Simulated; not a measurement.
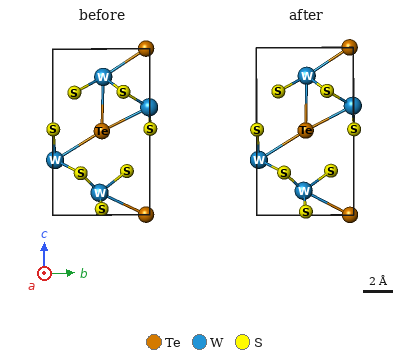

The structure of solid TeW2S3 (a generated structure, set up in P1) (coarse preliminary run) before (left) and after (right) a relaxation, at one scale.

Style: ball-and-stick. Shown: the cell of the calculation, along the a axis.

Computed with an electronic-structure code, DFT PBE, scalar-relativistic, plane waves, PAW. Settings: plane-wave cutoff 420 eV; k-point mesh 8 × 4 × 2; occupations gaussian; smearing width 0.2 eV; no spin polarisation; cell and atoms relaxed; force threshold 0.025 eV/Å; at most 60 steps.

Question: What changed between the two?

Answer: The run was cut off at its time limit before the relaxation converged, so the last structure is only a point on the way. The energy falls by 933 meV per atom in 1 geometry step. Largest force component: 36 eV/Å at the start, 9 eV/Å at the end. Pressure: 32.37 GPa at the start and 11.37 GPa at the end. The atom that moves furthest relative to the cell is an S atom (0.20 Å along [2 0 −1]). Largest moves by element: S 0.20 Å, W 0.17 Å. Te stays in place. The drawn cell changes as follows: a 2.847 → 2.889 Å (+1.5 %), b 6.833 → 6.831 Å (0.0 %), c 11.693 → 11.798 Å (+0.9 %), α 89.6° → 89.9°, β 89.2° → 89.5°; the volume changes by +2.4 %. Near-neighbour distances that change, for instance: S–W 1.599 → 1.973 Å, S–W 2.848 → 2.689 Å, S–W 2.041 → 2.174 Å, S–W 2.125 → 2.225 Å. Bond angles that change, for instance: W–S–W 151.8° → 164.7°, W–S–W 100.4° → 88.5°, W–S–W 90.4° → 99.2°. The space group stays P1 (No. 1). The run took 5.3 min on 1 thread of AMD EPYC (Zen 3), with other jobs on the host, peak memory 0.75 GiB.
